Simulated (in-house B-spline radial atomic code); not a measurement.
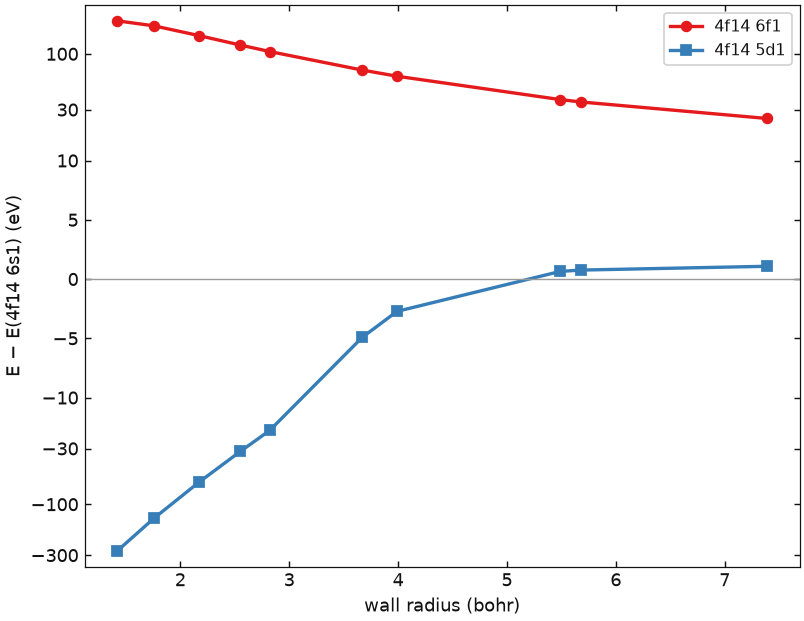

Lu²⁺ (Z = 71, 69 electrons) in the configuration [Xe] 4f14 6s1. It is put inside a hard spherical wall of varying radius. Computed with an in-house B-spline radial code: scalar-relativistic (spin-free one-electron X2C) PBE, spherical fractional occupations, Fermi nucleus, hard spherical wall, basis-set limit. The runs are spin-unpolarised. The plot shows the energy of other fillings against the starting one at the same radius, on a scale that is linear within ±10 eV and logarithmic beyond.

Does confinement change the order of these fillings?

Answer. Against 4f14 6s1: 4f14 6f1 lies 24.9 eV above it at 7.39 bohr and never crosses it, ending at 204.6 eV at 1.42 bohr; 4f14 5d1 lies 1.09 eV above it at 7.39 bohr and crosses it between 5.49 and 3.99 bohr, ending at −272.8 eV at 1.42 bohr. At the tightest wall the lowest of the fillings run is 4f14 5d1; others weren't tried.

Cost: 30 timed runs behind this needed 0.06 to 0.1 s of wall time each (median 0.08 s), on one thread (processor not recorded).
